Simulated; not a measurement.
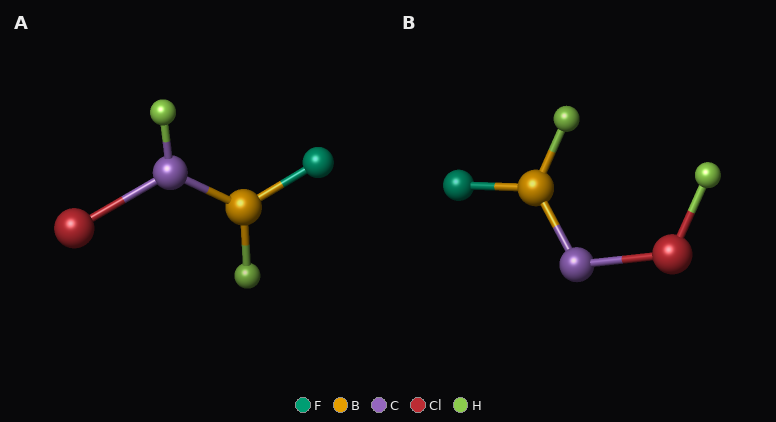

2 stationary structures of one formula. The species has charge −1 and is a spin singlet. Geometries: PBE0-D4/def2-TZVPD. Electronic energies: RHF-CCSD(T) (frozen core)/def2-TZVPPD, without zero-point energy. No frequency run is at hand to confirm each as a minimum.

Which structure is the most stable?

Answer. A is lowest (Cs); B lies 4.427 eV above it (Cs).

Of two timed runs behind this (CCSD(T)/def2-TZVPPD), the shorter needed 56 s of wall time and the longer 64 s, on 2 threads of Intel Xeon Platinum 8259CL. Shared hosts; development build.
